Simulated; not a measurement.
**Molecular dynamics, with input and output: SnH₄O₂ (part 1 of 3)**

The run: molecular dynamics of SnH₄O₂. Method and program: RKS PBE-D4/def2-SVP.

It belongs to a series of runs on one base structure; here: dynamics from the highest image of the converged band. Figures and captions count atoms from 1; the log counts them from 0 in places.

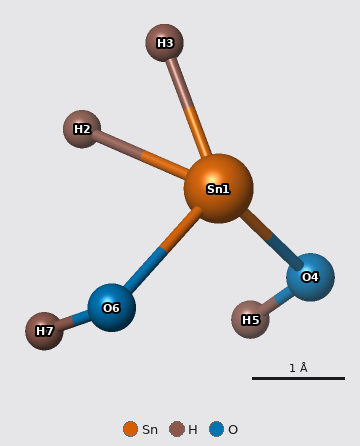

*The structure as given in the input (ball-and-stick view, seen at a tilt; atoms are numbered from 1 in the order of the input). Sticks mark near contacts.*

## The input
```yaml
crystal:
  periodic: [false, false, false]
  atoms:
    - { symbol: Sn, position_ang: [0.318332, -0.106896, -0.584523] }
    - { symbol: H, position_ang: [0.454239, 0.022837, 1.401849] }
    - { symbol: H, position_ang: [1.687245, 0.033535, 0.458225] }
    - { symbol: O, position_ang: [-0.891493, 1.49727, -0.827618] }
    - { symbol: H, position_ang: [-1.559573, 1.480277, -0.11328] }
    - { symbol: O, position_ang: [-0.782614, -1.807626, -0.539079] }
    - { symbol: H, position_ang: [-1.272836, -1.815794, 0.306927] }
basis:
  gaussian: { orbitals: def2-SVP }
hamiltonian:
  xc: pbe
  dispersion: d4
md:
  timestep: 0.5
  n_steps: 200
  ensemble: nve
  temperature: 100.0
  initial_velocities: maxwell_boltzmann
  seed: 10012
```

Launch command:
```bash
dft run input.yaml --threads 1 --pin off --max-ram 2048MiB --backend cpu --events-out ev --progress --plain --runs-dir out
```

## The program's output
```
Engine: dft, aarch64-unknown-linux-gnu
Functional definition: PBE
  parameter kappa = 0.804
  parameter beta = 0.06672455060314922
  exchange = pbe_x(kappa = kappa, mu = beta*pi^2/3)
  correlation = pbe_c(beta = beta)
809 factors; their error is unknown
mean field evaluation 1: about -9968.7023 eV, gradient 7.9e1 eV
mean field evaluation 2: about -9817.2938 eV, gradient 2.3e2 eV
mean field evaluation 4: about -9973.4813 eV, gradient 3.7e1 eV
mean field evaluation 8: about -9980.4257 eV, gradient 2.3e-1 eV
mean field evaluation 16: about -9980.4087 eV, gradient 1.2e-3 eV
mean field -9980.40868924 eV, -366.7732543656 hartree, gradient 3.5e-5 eV, S^2 0.000000; 0 other end points of the search recorded, 0 dependent functions left out
the calculation of the forces begins
reference -9980.40872574 eV, -366.7732557068 hartree; 21, 21 occupied and 53, 53 virtual orbitals, 809 factors
md step     0: t =     0.00 fs  T =   100.0 K  F+E_penalty+E_count = -9980.51717433 eV  E_kin = 0.064630 eV  conserved = -9980.45254433 eV  (28 SCF iters)
these checks for a lower state are left out or cut short: starts, cluster_reference, orbital_swaps, neighbouring_geometries, increment
809 factors; their error is unknown
mean field -9980.40813403 eV, -366.7732339621 hartree, gradient 1.8e-5 eV, S^2 0.000000; 0 other end points of the search recorded, 0 dependent functions left out
the calculation of the forces begins
reference -9980.40817058 eV, -366.7732353053 hartree; 21, 21 occupied and 53, 53 virtual orbitals, 809 factors
md step     1: t =     0.50 fs  T =    99.1 K  F+E_penalty+E_count = -9980.51661379 eV  E_kin = 0.064072 eV  conserved = -9980.45254149 eV  (31 SCF iters)
[... from here on the SCF iterations and repeated set-up lines of each step are left out, up to the last step ...]
md step     2: t =     1.00 fs  T =    96.6 K  F+E_penalty+E_count = -9980.51498985 eV  E_kin = 0.062460 eV  conserved = -9980.45252956 eV  (31 SCF iters)
md step     3: t =     1.50 fs  T =    92.8 K  F+E_penalty+E_count = -9980.51249985 eV  E_kin = 0.059989 eV  conserved = -9980.45251113 eV  (31 SCF iters)
md step     4: t =     2.00 fs  T =    88.1 K  F+E_penalty+E_count = -9980.50944015 eV  E_kin = 0.056950 eV  conserved = -9980.45249045 eV  (31 SCF iters)
md step     5: t =     2.50 fs  T =    83.0 K  F+E_penalty+E_count = -9980.50614087 eV  E_kin = 0.053669 eV  conserved = -9980.45247155 eV  (31 SCF iters)
md step     6: t =     3.00 fs  T =    78.1 K  F+E_penalty+E_count = -9980.50290276 eV  E_kin = 0.050446 eV  conserved = -9980.45245713 eV  (31 SCF iters)
md step     7: t =     3.50 fs  T =    73.5 K  F+E_penalty+E_count = -9980.49995404 eV  E_kin = 0.047506 eV  conserved = -9980.45244817 eV  (31 SCF iters)
md step     8: t =     4.00 fs  T =    69.6 K  F+E_penalty+E_count = -9980.49743635 eV  E_kin = 0.044993 eV  conserved = -9980.45244380 eV  (31 SCF iters)
md step     9: t =     4.50 fs  T =    66.5 K  F+E_penalty+E_count = -9980.49541864 eV  E_kin = 0.042976 eV  conserved = -9980.45244217 eV  (31 SCF iters)
md step    10: t =     5.00 fs  T =    64.2 K  F+E_penalty+E_count = -9980.49392645 eV  E_kin = 0.041485 eV  conserved = -9980.45244157 eV  (30 SCF iters)
md step    11: t =     5.50 fs  T =    62.7 K  F+E_penalty+E_count = -9980.49296925 eV  E_kin = 0.040528 eV  conserved = -9980.45244119 eV  (30 SCF iters)
md step    12: t =     6.00 fs  T =    62.1 K  F+E_penalty+E_count = -9980.49255109 eV  E_kin = 0.040110 eV  conserved = -9980.45244146 eV  (31 SCF iters)
md step    13: t =     6.50 fs  T =    62.2 K  F+E_penalty+E_count = -9980.49266110 eV  E_kin = 0.040217 eV  conserved = -9980.45244423 eV  (31 SCF iters)
md step    14: t =     7.00 fs  T =    63.1 K  F+E_penalty+E_count = -9980.49325125 eV  E_kin = 0.040801 eV  conserved = -9980.45245024 eV  (31 SCF iters)
md step    15: t =     7.50 fs  T =    64.6 K  F+E_penalty+E_count = -9980.49422518 eV  E_kin = 0.041767 eV  conserved = -9980.45245815 eV  (31 SCF iters)
md step    16: t =     8.00 fs  T =    66.5 K  F+E_penalty+E_count = -9980.49545552 eV  E_kin = 0.042990 eV  conserved = -9980.45246527 eV  (31 SCF iters)
md step    17: t =     8.50 fs  T =    68.6 K  F+E_penalty+E_count = -9980.49683036 eV  E_kin = 0.044363 eV  conserved = -9980.45246733 eV  (31 SCF iters)
md step    18: t =     9.00 fs  T =    71.0 K  F+E_penalty+E_count = -9980.49831781 eV  E_kin = 0.045857 eV  conserved = -9980.45246086 eV  (29 SCF iters)
md step    19: t =     9.50 fs  T =    73.6 K  F+E_penalty+E_count = -9980.50002019 eV  E_kin = 0.047576 eV  conserved = -9980.45244456 eV  (31 SCF iters)
md step    20: t =    10.00 fs  T =    77.0 K  F+E_penalty+E_count = -9980.50219581 eV  E_kin = 0.049776 eV  conserved = -9980.45241966 eV  (30 SCF iters)
md step    21: t =    10.50 fs  T =    81.8 K  F+E_penalty+E_count = -9980.50524087 eV  E_kin = 0.052852 eV  conserved = -9980.45238936 eV  (31 SCF iters)
md step    22: t =    11.00 fs  T =    88.6 K  F+E_penalty+E_count = -9980.50964000 eV  E_kin = 0.057282 eV  conserved = -9980.45235766 eV  (30 SCF iters)
md step    23: t =    11.50 fs  T =    98.4 K  F+E_penalty+E_count = -9980.51590543 eV  E_kin = 0.063578 eV  conserved = -9980.45232755 eV  (29 SCF iters)
md step    24: t =    12.00 fs  T =   111.8 K  F+E_penalty+E_count = -9980.52452822 eV  E_kin = 0.072228 eV  conserved = -9980.45230049 eV  (30 SCF iters)
md step    25: t =    12.50 fs  T =   129.5 K  F+E_penalty+E_count = -9980.53595522 eV  E_kin = 0.083679 eV  conserved = -9980.45227603 eV  (29 SCF iters)
md step    26: t =    13.00 fs  T =   152.2 K  F+E_penalty+E_count = -9980.55059689 eV  E_kin = 0.098345 eV  conserved = -9980.45225228 eV  (29 SCF iters)
md step    27: t =    13.50 fs  T =   180.5 K  F+E_penalty+E_count = -9980.56885721 eV  E_kin = 0.116630 eV  conserved = -9980.45222709 eV  (29 SCF iters)
md step    28: t =    14.00 fs  T =   215.0 K  F+E_penalty+E_count = -9980.59116777 eV  E_kin = 0.138968 eV  conserved = -9980.45219939 eV  (29 SCF iters)
md step    29: t =    14.50 fs  T =   256.6 K  F+E_penalty+E_count = -9980.61800570 eV  E_kin = 0.165835 eV  conserved = -9980.45217021 eV  (29 SCF iters)
md step    30: t =    15.00 fs  T =   306.0 K  F+E_penalty+E_count = -9980.64988017 eV  E_kin = 0.197738 eV  conserved = -9980.45214261 eV  (29 SCF iters)
md step    31: t =    15.50 fs  T =   363.9 K  F+E_penalty+E_count = -9980.68728744 eV  E_kin = 0.235166 eV  conserved = -9980.45212130 eV  (29 SCF iters, 3 dispersion substeps)
md step    32: t =    16.00 fs  T =   431.0 K  F+E_penalty+E_count = -9980.73064657 eV  E_kin = 0.278536 eV  conserved = -9980.45211010 eV  (30 SCF iters, 3 dispersion substeps)
md step    33: t =    16.50 fs  T =   507.7 K  F+E_penalty+E_count = -9980.78024164 eV  E_kin = 0.328130 eV  conserved = -9980.45211147 eV  (29 SCF iters, 3 dispersion substeps)
md step    34: t =    17.00 fs  T =   594.2 K  F+E_penalty+E_count = -9980.83618742 eV  E_kin = 0.384061 eV  conserved = -9980.45212609 eV  (29 SCF iters, 3 dispersion substeps)
md step    35: t =    17.50 fs  T =   690.5 K  F+E_penalty+E_count = -9980.89842183 eV  E_kin = 0.446268 eV  conserved = -9980.45215397 eV  (30 SCF iters, 3 dispersion substeps)
md step    36: t =    18.00 fs  T =   796.1 K  F+E_penalty+E_count = -9980.96670949 eV  E_kin = 0.514514 eV  conserved = -9980.45219542 eV  (30 SCF iters, 3 dispersion substeps)
md step    37: t =    18.50 fs  T =   910.4 K  F+E_penalty+E_count = -9981.04063504 eV  E_kin = 0.588382 eV  conserved = -9980.45225296 eV  (30 SCF iters, 3 dispersion substeps)
md step    38: t =    19.00 fs  T =  1032.4 K  F+E_penalty+E_count = -9981.11956825 eV  E_kin = 0.667238 eV  conserved = -9980.45233019 eV  (28 SCF iters, 3 dispersion substeps)
md step    39: t =    19.50 fs  T =  1160.7 K  F+E_penalty+E_count = -9981.20260775 eV  E_kin = 0.750177 eV  conserved = -9980.45243075 eV  (30 SCF iters, 3 dispersion substeps)
md step    40: t =    20.00 fs  T =  1293.5 K  F+E_penalty+E_count = -9981.28852281 eV  E_kin = 0.835967 eV  conserved = -9980.45255577 eV  (30 SCF iters, 3 dispersion substeps)
md step    41: t =    20.50 fs  T =  1428.2 K  F+E_penalty+E_count = -9981.37572578 eV  E_kin = 0.923023 eV  conserved = -9980.45270321 eV  (29 SCF iters, 3 dispersion substeps)
md step    42: t =    21.00 fs  T =  1561.9 K  F+E_penalty+E_count = -9981.46229929 eV  E_kin = 1.009433 eV  conserved = -9980.45286598 eV  (28 SCF iters, 3 dispersion substeps)
md step    43: t =    21.50 fs  T =  1691.3 K  F+E_penalty+E_count = -9981.54609876 eV  E_kin = 1.093066 eV  conserved = -9980.45303284 eV  (29 SCF iters, 3 dispersion substeps)
md step    44: t =    22.00 fs  T =  1813.0 K  F+E_penalty+E_count = -9981.62492105 eV  E_kin = 1.171731 eV  conserved = -9980.45319014 eV  (29 SCF iters, 3 dispersion substeps)
md step    45: t =    22.50 fs  T =  1923.8 K  F+E_penalty+E_count = -9981.69670894 eV  E_kin = 1.243384 eV  conserved = -9980.45332475 eV  (28 SCF iters, 3 dispersion substeps)
md step    46: t =    23.00 fs  T =  2021.2 K  F+E_penalty+E_count = -9981.75975293 eV  E_kin = 1.306327 eV  conserved = -9980.45342585 eV  (28 SCF iters, 3 dispersion substeps)
md step    47: t =    23.50 fs  T =  2103.3 K  F+E_penalty+E_count = -9981.81285406 eV  E_kin = 1.359366 eV  conserved = -9980.45348796 eV  (27 SCF iters, 3 dispersion substeps)
md step    48: t =    24.00 fs  T =  2169.1 K  F+E_penalty+E_count = -9981.85540791 eV  E_kin = 1.401897 eV  conserved = -9980.45351124 eV  (27 SCF iters, 3 dispersion substeps)
md step    49: t =    24.50 fs  T =  2218.6 K  F+E_penalty+E_count = -9981.88740040 eV  E_kin = 1.433900 eV  conserved = -9980.45350060 eV  (26 SCF iters, 3 dispersion substeps)
md step    50: t =    25.00 fs  T =  2252.6 K  F+E_penalty+E_count = -9981.90932998 eV  E_kin = 1.455866 eV  conserved = -9980.45346364 eV  (26 SCF iters, 3 dispersion substeps)
md step    51: t =    25.50 fs  T =  2272.4 K  F+E_penalty+E_count = -9981.92208457 eV  E_kin = 1.468676 eV  conserved = -9980.45340830 eV  (26 SCF iters, 3 dispersion substeps)
md step    52: t =    26.00 fs  T =  2279.9 K  F+E_penalty+E_count = -9981.92680978 eV  E_kin = 1.473468 eV  conserved = -9980.45334182 eV  (28 SCF iters, 3 dispersion substeps)
md step    53: t =    26.50 fs  T =  2276.9 K  F+E_penalty+E_count = -9981.92479869 eV  E_kin = 1.471530 eV  conserved = -9980.45326851 eV  (27 SCF iters, 3 dispersion substeps)
md step    54: t =    27.00 fs  T =  2265.6 K  F+E_penalty+E_count = -9981.91741966 eV  E_kin = 1.464228 eV  conserved = -9980.45319124 eV  (28 SCF iters, 3 dispersion substeps)
md step    55: t =    27.50 fs  T =  2248.1 K  F+E_penalty+E_count = -9981.90606769 eV  E_kin = 1.452955 eV  conserved = -9980.45311240 eV  (27 SCF iters, 3 dispersion substeps)
md step    56: t =    28.00 fs  T =  2226.7 K  F+E_penalty+E_count = -9981.89212668 eV  E_kin = 1.439092 eV  conserved = -9980.45303467 eV  (27 SCF iters, 3 dispersion substeps)
md step    57: t =    28.50 fs  T =  2203.3 K  F+E_penalty+E_count = -9981.87693485 eV  E_kin = 1.423975 eV  conserved = -9980.45296001 eV  (27 SCF iters, 3 dispersion substeps)
md step    58: t =    29.00 fs  T =  2179.9 K  F+E_penalty+E_count = -9981.86175054 eV  E_kin = 1.408859 eV  conserved = -9980.45289182 eV  (27 SCF iters, 3 dispersion substeps)
md step    59: t =    29.50 fs  T =  2158.3 K  F+E_penalty+E_count = -9981.84770995 eV  E_kin = 1.394879 eV  conserved = -9980.45283106 eV  (28 SCF iters, 3 dispersion substeps)
md step    60: t =    30.00 fs  T =  2139.9 K  F+E_penalty+E_count = -9981.83580143 eV  E_kin = 1.383021 eV  conserved = -9980.45278043 eV  (29 SCF iters, 3 dispersion substeps)
md step    61: t =    30.50 fs  T =  2126.1 K  F+E_penalty+E_count = -9981.82683790 eV  E_kin = 1.374098 eV  conserved = -9980.45274035 eV  (28 SCF iters, 3 dispersion substeps)
md step    62: t =    31.00 fs  T =  2117.8 K  F+E_penalty+E_count = -9981.82145349 eV  E_kin = 1.368744 eV  conserved = -9980.45270924 eV  (28 SCF iters, 3 dispersion substeps)
md step    63: t =    31.50 fs  T =  2115.8 K  F+E_penalty+E_count = -9981.82012178 eV  E_kin = 1.367435 eV  conserved = -9980.45268692 eV  (29 SCF iters, 3 dispersion substeps)
md step    64: t =    32.00 fs  T =  2120.5 K  F+E_penalty+E_count = -9981.82316518 eV  E_kin = 1.370492 eV  conserved = -9980.45267316 eV  (26 SCF iters, 3 dispersion substeps)
md step    65: t =    32.50 fs  T =  2132.3 K  F+E_penalty+E_count = -9981.83075885 eV  E_kin = 1.378090 eV  conserved = -9980.45266842 eV  (27 SCF iters, 3 dispersion substeps)
md step    66: t =    33.00 fs  T =  2151.1 K  F+E_penalty+E_count = -9981.84291927 eV  E_kin = 1.390244 eV  conserved = -9980.45267553 eV  (27 SCF iters, 3 dispersion substeps)
md step    67: t =    33.50 fs  T =  2176.7 K  F+E_penalty+E_count = -9981.85947072 eV  E_kin = 1.406774 eV  conserved = -9980.45269656 eV  (27 SCF iters, 3 dispersion substeps)
md step    68: t =    34.00 fs  T =  2208.4 K  F+E_penalty+E_count = -9981.88001309 eV  E_kin = 1.427281 eV  conserved = -9980.45273200 eV  (28 SCF iters, 3 dispersion substeps)
md step    69: t =    34.50 fs  T =  2245.3 K  F+E_penalty+E_count = -9981.90391026 eV  E_kin = 1.451129 eV  conserved = -9980.45278102 eV  (27 SCF iters, 3 dispersion substeps)
md step    70: t =    35.00 fs  T =  2286.0 K  F+E_penalty+E_count = -9981.93030531 eV  E_kin = 1.477464 eV  conserved = -9980.45284099 eV  (27 SCF iters, 3 dispersion substeps)
md step    71: t =    35.50 fs  T =  2329.0 K  F+E_penalty+E_count = -9981.95816621 eV  E_kin = 1.505259 eV  conserved = -9980.45290751 eV  (27 SCF iters, 3 dispersion substeps)
md step    72: t =    36.00 fs  T =  2372.5 K  F+E_penalty+E_count = -9981.98635101 eV  E_kin = 1.533374 eV  conserved = -9980.45297718 eV  (27 SCF iters, 3 dispersion substeps)
md step    73: t =    36.50 fs  T =  2414.7 K  F+E_penalty+E_count = -9982.01366800 eV  E_kin = 1.560623 eV  conserved = -9980.45304453 eV  (27 SCF iters, 3 dispersion substeps)
md step    74: t =    37.00 fs  T =  2453.7 K  F+E_penalty+E_count = -9982.03894277 eV  E_kin = 1.585836 eV  conserved = -9980.45310683 eV  (27 SCF iters, 3 dispersion substeps)
md step    75: t =    37.50 fs  T =  2487.9 K  F+E_penalty+E_count = -9982.06105932 eV  E_kin = 1.607898 eV  conserved = -9980.45316135 eV  (27 SCF iters, 3 dispersion substeps)
md step    76: t =    38.00 fs  T =  2515.5 K  F+E_penalty+E_count = -9982.07898820 eV  E_kin = 1.625781 eV  conserved = -9980.45320680 eV  (27 SCF iters, 3 dispersion substeps)
md step    77: t =    38.50 fs  T =  2535.3 K  F+E_penalty+E_count = -9982.09180989 eV  E_kin = 1.638570 eV  conserved = -9980.45323950 eV  (27 SCF iters, 3 dispersion substeps)
md step    78: t =    39.00 fs  T =  2546.0 K  F+E_penalty+E_count = -9982.09876220 eV  E_kin = 1.645507 eV  conserved = -9980.45325487 eV  (26 SCF iters, 3 dispersion substeps)
md step    79: t =    39.50 fs  T =  2546.9 K  F+E_penalty+E_count = -9982.09930779 eV  E_kin = 1.646059 eV  conserved = -9980.45324910 eV  (26 SCF iters, 3 dispersion substeps)
md step    80: t =    40.00 fs  T =  2537.5 K  F+E_penalty+E_count = -9982.09320976 eV  E_kin = 1.639993 eV  conserved = -9980.45321655 eV  (27 SCF iters, 3 dispersion substeps)
md step    81: t =    40.50 fs  T =  2518.1 K  F+E_penalty+E_count = -9982.08061307 eV  E_kin = 1.627457 eV  conserved = -9980.45315612 eV  (25 SCF iters, 3 dispersion substeps)
md step    82: t =    41.00 fs  T =  2489.6 K  F+E_penalty+E_count = -9982.06208121 eV  E_kin = 1.609012 eV  conserved = -9980.45306946 eV  (27 SCF iters, 3 dispersion substeps)
md step    83: t =    41.50 fs  T =  2453.4 K  F+E_penalty+E_count = -9982.03858177 eV  E_kin = 1.585618 eV  conserved = -9980.45296401 eV  (27 SCF iters, 3 dispersion substeps)
md step    84: t =    42.00 fs  T =  2411.5 K  F+E_penalty+E_count = -9982.01139597 eV  E_kin = 1.558545 eV  conserved = -9980.45285143 eV  (27 SCF iters, 3 dispersion substeps)
md step    85: t =    42.50 fs  T =  2366.1 K  F+E_penalty+E_count = -9981.98195705 eV  E_kin = 1.529211 eV  conserved = -9980.45274578 eV  (27 SCF iters, 3 dispersion substeps)
md step    86: t =    43.00 fs  T =  2319.3 K  F+E_penalty+E_count = -9981.95164984 eV  E_kin = 1.498989 eV  conserved = -9980.45266049 eV  (26 SCF iters, 3 dispersion substeps)
md step    87: t =    43.50 fs  T =  2273.0 K  F+E_penalty+E_count = -9981.92161479 eV  E_kin = 1.469010 eV  conserved = -9980.45260522 eV  (27 SCF iters, 3 dispersion substeps)
md step    88: t =    44.00 fs  T =  2228.1 K  F+E_penalty+E_count = -9981.89260479 eV  E_kin = 1.440021 eV  conserved = -9980.45258334 eV  (27 SCF iters, 3 dispersion substeps)
md step    89: t =    44.50 fs  T =  2185.3 K  F+E_penalty+E_count = -9981.86493246 eV  E_kin = 1.412341 eV  conserved = -9980.45259174 eV  (26 SCF iters, 3 dispersion substeps)
md step    90: t =    45.00 fs  T =  2144.3 K  F+E_penalty+E_count = -9981.83850562 eV  E_kin = 1.385882 eV  conserved = -9980.45262387 eV  (26 SCF iters, 3 dispersion substeps)
md step    91: t =    45.50 fs  T =  2104.7 K  F+E_penalty+E_count = -9981.81292075 eV  E_kin = 1.360250 eV  conserved = -9980.45267049 eV  (26 SCF iters, 3 dispersion substeps)
md step    92: t =    46.00 fs  T =  2065.4 K  F+E_penalty+E_count = -9981.78759377 eV  E_kin = 1.334872 eV  conserved = -9980.45272129 eV  (26 SCF iters, 3 dispersion substeps)
md step    93: t =    46.50 fs  T =  2025.6 K  F+E_penalty+E_count = -9981.76189533 eV  E_kin = 1.309126 eV  conserved = -9980.45276978 eV  (26 SCF iters, 3 dispersion substeps)
md step    94: t =    47.00 fs  T =  1984.3 K  F+E_penalty+E_count = -9981.73524621 eV  E_kin = 1.282435 eV  conserved = -9980.45281153 eV  (26 SCF iters, 3 dispersion substeps)
md step    95: t =    47.50 fs  T =  1940.8 K  F+E_penalty+E_count = -9981.70718216 eV  E_kin = 1.254340 eV  conserved = -9980.45284169 eV  (28 SCF iters, 3 dispersion substeps)
md step    96: t =    48.00 fs  T =  1894.7 K  F+E_penalty+E_count = -9981.67741287 eV  E_kin = 1.224556 eV  conserved = -9980.45285729 eV  (28 SCF iters, 3 dispersion substeps)
md step    97: t =    48.50 fs  T =  1845.9 K  F+E_penalty+E_count = -9981.64586022 eV  E_kin = 1.193003 eV  conserved = -9980.45285739 eV  (28 SCF iters, 3 dispersion substeps)
md step    98: t =    49.00 fs  T =  1794.6 K  F+E_penalty+E_count = -9981.61267551 eV  E_kin = 1.159835 eV  conserved = -9980.45284099 eV  (29 SCF iters, 3 dispersion substeps)
md step    99: t =    49.50 fs  T =  1741.4 K  F+E_penalty+E_count = -9981.57825290 eV  E_kin = 1.125445 eV  conserved = -9980.45280808 eV  (29 SCF iters, 3 dispersion substeps)
md step   100: t =    50.00 fs  T =  1687.2 K  F+E_penalty+E_count = -9981.54322519 eV  E_kin = 1.090464 eV  conserved = -9980.45276148 eV  (28 SCF iters, 3 dispersion substeps)
md step   101: t =    50.50 fs  T =  1633.5 K  F+E_penalty+E_count = -9981.50842881 eV  E_kin = 1.055725 eV  conserved = -9980.45270422 eV  (29 SCF iters, 3 dispersion substeps)
md step   102: t =    51.00 fs  T =  1581.6 K  F+E_penalty+E_count = -9981.47484746 eV  E_kin = 1.022205 eV  conserved = -9980.45264277 eV  (29 SCF iters, 3 dispersion substeps)
md step   103: t =    51.50 fs  T =  1533.2 K  F+E_penalty+E_count = -9981.44351779 eV  E_kin = 0.990933 eV  conserved = -9980.45258450 eV  (29 SCF iters, 3 dispersion substeps)
md step   104: t =    52.00 fs  T =  1489.8 K  F+E_penalty+E_count = -9981.41541651 eV  E_kin = 0.962880 eV  conserved = -9980.45253617 eV  (29 SCF iters, 3 dispersion substeps)
md step   105: t =    52.50 fs  T =  1452.7 K  F+E_penalty+E_count = -9981.39135788 eV  E_kin = 0.938856 eV  conserved = -9980.45250194 eV  (29 SCF iters, 3 dispersion substeps)
```

Run time: the PBE-D4/def2-SVP dynamics run behind this (7 atoms in its input) took 5.7 min (wall time) on one thread of Arm Neoverse V2, with a peak memory of 0.14 GiB. The host was shared, and the program was a development build.
